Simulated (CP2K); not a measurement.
# PM3 run of CH7BNP (SMILES CB(N)P)

Aim: the vertical singlet–triplet gap of CH7BNP at PM3, from 2 runs. 

The results are computed with CP2K 2026.2.

## (1) The structure to begin with

The species is CH7BNP (11 atoms), meant as a singlet with charge 0. SMILES: `CB(N)P`. Geometry: relaxed at PBE0-D4/def2-TZVP. This is one conformer, not always the lowest.

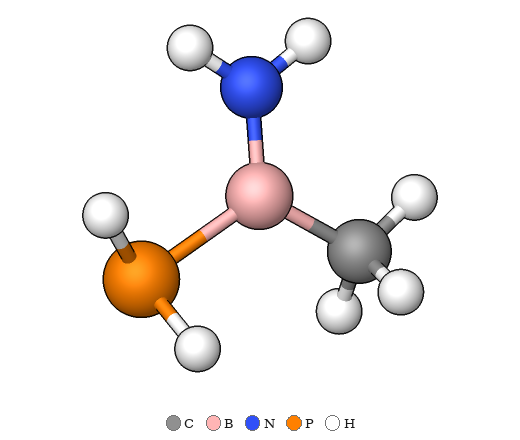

The structure, seen from a chosen angle (carbon grey, boron pink, nitrogen blue, phosphorus orange, hydrogen white).

## (2) A single-point energy at PM3

Input file qs.inp:

```
&GLOBAL
  PROJECT qs
  RUN_TYPE ENERGY
  PRINT_LEVEL MEDIUM
&END GLOBAL

&FORCE_EVAL
  METHOD QUICKSTEP
  &DFT
    &QS
      METHOD PM3
      EPS_DEFAULT 1.0E-10
      &SE
        &COULOMB
          CUTOFF [angstrom] 50
          RC_RANGE [angstrom] 0
        &END COULOMB
        &EXCHANGE
          CUTOFF [angstrom] 50
          RC_RANGE [angstrom] 0
        &END EXCHANGE
      &END SE
    &END QS
    &POISSON
      PERIODIC NONE
      POISSON_SOLVER ANALYTIC
    &END POISSON
    ! SCF settings
    &SCF
      SCF_GUESS ATOMIC
      EPS_SCF 1.0E-07
      MAX_SCF 50
      &OT
        MINIMIZER DIIS
        PRECONDITIONER FULL_ALL
      &END OT
      &OUTER_SCF
        EPS_SCF 1.0E-07
        MAX_SCF 10
      &END OUTER_SCF
    &END SCF
    &PRINT
      &MOMENTS
        PERIODIC F
        REFERENCE COM
        MAX_MOMENT 1
      &END MOMENTS
      &MO_CUBES
        NLUMO 5
        NHOMO -1
        WRITE_CUBE F
      &END MO_CUBES
      &HIRSHFELD OFF
      &END HIRSHFELD
    &END PRINT
  &END DFT
  ! structure
  &SUBSYS
    &CELL
      ABC 19.9 19.2 20.4
      PERIODIC NONE
    &END CELL
    &COORD
      C      8.804950    10.330950    10.078500
      B      9.901050     9.228550    10.318400
      N     10.325250     8.912450    11.607900
      P     10.569050     8.203450     8.817400
      H      7.994650     9.961550     9.442800
      H      8.361150    10.707650    11.004800
      H      9.238550    11.184950     9.547300
      H     11.032250     8.229150    11.817500
      H      9.941450     9.358550    12.424900
      H     11.905350     8.015050     9.257700
      H     10.871450     9.302650     7.975100
    &END COORD
  &END SUBSYS
&END FORCE_EVAL
```

Command:

```sh
OMP_NUM_THREADS=1 cp2k.psmp -i qs.inp -o qs.out
```

The log of the run:

```text
CP2K| version string:                                       CP2K version 2026.2
[...]
 GLOBAL| Method name                                                        CP2K
[...]
 GLOBAL| Run type                                                         ENERGY
[...]
                             - Atoms:                                         11
[...]
                             - Spherical basis functions:                     23
[...]
 Number of electrons:                                                         24
[...]
     1 OT DIIS     0.15E+00    0.0     0.38303921       -16.2748983330 -1.63E+01
[...]
     9 OT DIIS     0.15E+00    0.0     0.00000003       -20.9170464281 -1.19E-12
  *** SCF run converged in     9 steps ***
  Core-core repulsion energy [eV]:                           1363.43445778388423
  Core Hamiltonian energy [eV]:                              -832.96317260156025
  Two-electron integral energy [eV]:                        -2199.30612936685247
  Electronic energy [eV]:                                   -1932.61623728498648
  Total energy [eV]:                                         -569.18177950110214
  Atomic reference energy [eV]:                               567.71360931444974
  Heat of formation [kcal/mol]:                               -33.85681149713476
[...]
 SE_DIPOLE| Moment [Debye]         -1.01773618      -1.08267625      -2.75399668
 SE_DIPOLE| Derivative [a.u.]       0.00000000       0.00000000       0.00000000
 *** WARNING in qs_scf_post_se.F:140 :: Printing of MO cube files not ***
 *** implemented for Semi-Empirical method.                           ***
 ENERGY| Total FORCE_EVAL ( QS ) energy [hartree]            -20.917046428124376
[...]
```

It took 3 s on 1 thread of Intel Xeon at 2.50GHz (Skylake/Cascade Lake), shared host; peak memory 0.18 GiB.

## (3) The triplet, same level

Input file gas.inp:

```
&FORCE_EVAL
  METHOD QS
  &DFT
    CHARGE 0
    MULTIPLICITY 3
    UKS T
    &QS
      METHOD PM3
      EPS_DEFAULT 1.0E-10
      &SE
        &COULOMB
          CUTOFF [angstrom] 50
          RC_RANGE [angstrom] 0
        &END
        &EXCHANGE
          CUTOFF [angstrom] 50
          RC_RANGE [angstrom] 0
        &END
      &END
    &END
    &POISSON
      PERIODIC NONE
      POISSON_SOLVER ANALYTIC
    &END
    &SCF
      SCF_GUESS ATOMIC
      EPS_SCF 1.0E-07
      MAX_SCF 50
      &OT ON
        MINIMIZER DIIS
        PRECONDITIONER FULL_ALL
      &END
      &OUTER_SCF
        EPS_SCF 1.0E-07
        MAX_SCF 10
      &END
    &END
    &PRINT
      &MOMENTS
        PERIODIC F
        REFERENCE COM
        MAX_MOMENT 1
      &END
      &MO_CUBES
        NLUMO 5
        NHOMO -1
        WRITE_CUBE F
      &END
      &HIRSHFELD OFF
      &END
    &END
  &END
  &SUBSYS
    &CELL
      ABC [angstrom] 19.9 19.2 20.4
      PERIODIC NONE
    &END
    &COORD
      C      8.804950    10.330950    10.078500
      B      9.901050     9.228550    10.318400
      N     10.325250     8.912450    11.607900
      P     10.569050     8.203450     8.817400
      H      7.994650     9.961550     9.442800
      H      8.361150    10.707650    11.004800
      H      9.238550    11.184950     9.547300
      H     11.032250     8.229150    11.817500
      H      9.941450     9.358550    12.424900
      H     11.905350     8.015050     9.257700
      H     10.871450     9.302650     7.975100
    &END
  &END
&END

&GLOBAL
  PROJECT_NAME gas
  RUN_TYPE ENERGY
  PRINT_LEVEL MEDIUM
&END
```

Command:

```sh
OMP_NUM_THREADS=1 cp2k.psmp -i gas.inp > gas.out 2>&1
```

The log of the run:

```text
CP2K| version string:                                       CP2K version 2026.2
[...]
 GLOBAL| Method name                                                        CP2K
[...]
 GLOBAL| Run type                                                         ENERGY
[...]
                             - Atoms:                                         11
[...]
                             - Spherical basis functions:                     23
[...]
 Number of electrons:                                                         13
[...]
     1 OT DIIS     0.15E+00    0.1     0.20356690       -16.2106756841 -1.62E+01
[...]
    19 OT DIIS     0.15E+00    0.0     0.00000009       -20.8395224780 -7.07E-12
  *** SCF run converged in    19 steps ***
  Core-core repulsion energy [eV]:                           1363.43445778388423
  Core Hamiltonian energy [eV]:                              -812.50365813142798
  Two-electron integral energy [eV]:                        -2236.00609037792719
  Electronic energy [eV]:                                   -1930.50670332039181
  Total energy [eV]:                                         -567.07224553650735
  Atomic reference energy [eV]:                               567.71360931444974
  Heat of formation [kcal/mol]:                                14.79020125071328
[...]
 SE_DIPOLE| Moment [Debye]         -2.62200223       2.85968542      -0.41098686
 SE_DIPOLE| Derivative [a.u.]       0.00000000       0.00000000       0.00000000
 *** WARNING in qs_scf_post_se.F:140 :: Printing of MO cube files not ***
 *** implemented for Semi-Empirical method.                           ***
 ENERGY| Total FORCE_EVAL ( QS ) energy [hartree]            -20.839522478011617
[...]
```

Run time: 4.5 s. Hardware: 1 thread of Intel Xeon at 2.50GHz (Skylake/Cascade Lake), shared host; peak memory 0.19 GiB.

## (4) What came out

Level: PM3.

```
                                        quantity           value
                           singlet: total energy    -20.91705 Eh
                          singlet: dipole moment          3.13 D
                      singlet: heat of formation  -33.9 kcal/mol
                           triplet: total energy    -20.83952 Eh
                          triplet: dipole moment          3.90 D
                      triplet: heat of formation   14.8 kcal/mol
vertical energy of the triplet above the singlet        2.110 eV
```

At this shape the triplet lies 2.11 eV (204 kJ/mol) above the singlet.
